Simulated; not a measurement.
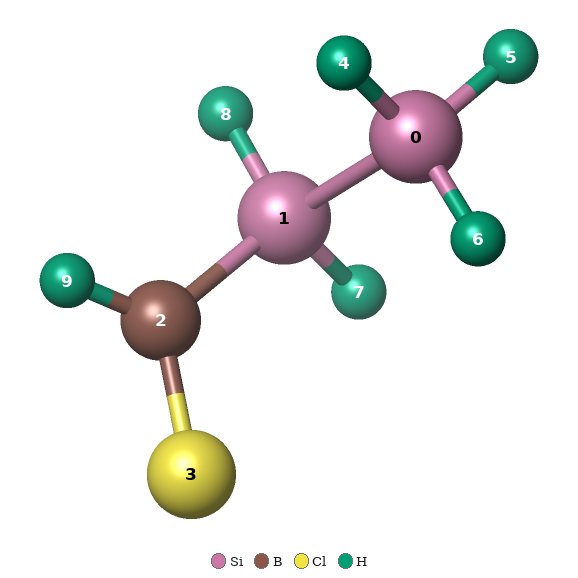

Starting geometry of the run. Atoms are numbered from 0, in the order of the input.

Input:

```yaml
crystal:
  periodic: [false, false, false]
  atoms:
    - {symbol: Si, position_ang: [-1.288781, 0.809980, 0.628278]}
    - {symbol: Si, position_ang: [0.543972, -0.654929, 0.528775]}
    - {symbol: B, position_ang: [1.364224, -0.383289, -1.280359]}
    - {symbol: Cl, position_ang: [0.797352, -1.308034, -2.642291]}
    - {symbol: H, position_ang: [-0.833432, 2.211549, 0.425497]}
    - {symbol: H, position_ang: [-1.965035, 0.712865, 1.949473]}
    - {symbol: H, position_ang: [-2.264368, 0.466861, -0.440367]}
    - {symbol: H, position_ang: [0.051169, -2.046259, 0.722167]}
    - {symbol: H, position_ang: [1.486526, -0.304700, 1.627860]}
    - {symbol: H, position_ang: [2.191475, 0.444855, -1.516032]}
basis:
  gaussian: {orbitals: def2-SVP}
hamiltonian: {xc: {name: PBE}}
md: {timestep: 0.5 fs, n_steps: 50, ensemble: nvt_langevin, temperature: 1000, initial_velocities: maxwell_boltzmann, friction: 0.01, seed: 950}
```

Command:

```sh
dft run in.yaml --threads 2 --pin off --events-out ev --progress --plain --max-ram 4352MiB
```

What the program printed (its end):

```
mean field -29027.37549017 eV, -1066.7363738019 hartree, gradient 1.5e-5 eV, S^2 0.000000; 1 other end points of the search recorded, 0 dependent functions left out
the calculation of the forces begins
reference -29027.37552807 eV, -1066.7363751949 hartree; 28, 28 occupied and 70, 70 virtual orbitals, 1089 factors
md step    50: t =    25.00 fs  T =   598.4 K  F+E_penalty+E_count = -29027.37549017 eV  E_kin = 0.773552 eV  (25 SCF iters)
Total energy: -29027.37552807 eV, -1066.7363751949 hartree
Atom 0 at    -1.272499     0.832921     0.711129 Å, force    -0.684221     0.053270    -0.441348 eV/Å
Atom 1 at     0.516969    -0.638780     0.486934 Å, force    -0.115847    -0.864946     1.051792 eV/Å
Atom 2 at     1.226979    -0.194114    -1.296997 Å, force    -0.078859    -0.702255    -1.342540 eV/Å
Atom 3 at     0.818818    -1.403396    -2.619963 Å, force     0.489803     1.193445     0.757919 eV/Å
Atom 4 at    -0.682659     2.115695     0.142076 Å, force    -0.398138    -0.071526     0.040983 eV/Å
Atom 5 at    -1.953055     1.193128     2.093339 Å, force     0.383014    -0.496068    -1.035719 eV/Å
Atom 6 at    -2.174656     0.093588    -0.416159 Å, force     0.437383     0.946747     1.176322 eV/Å
Atom 7 at    -0.079389    -2.052262     0.702163 Å, force     0.394253     0.512132    -0.228930 eV/Å
Atom 8 at     1.677605    -0.446686     1.432092 Å, force    -0.079088     0.057737     0.196988 eV/Å
Atom 9 at     1.896294     0.832762    -1.517490 Å, force    -0.348300    -0.628537    -0.175467 eV/Å
Dipole moment:    -0.016056     0.092548     0.111924 e Å
```

Self-consistency was reached.

Timing: the run behind this (10 atoms in its input) needed 75 s (wall time) on 2 threads of Arm Neoverse V2. The host was shared with other jobs. The program was a development build.
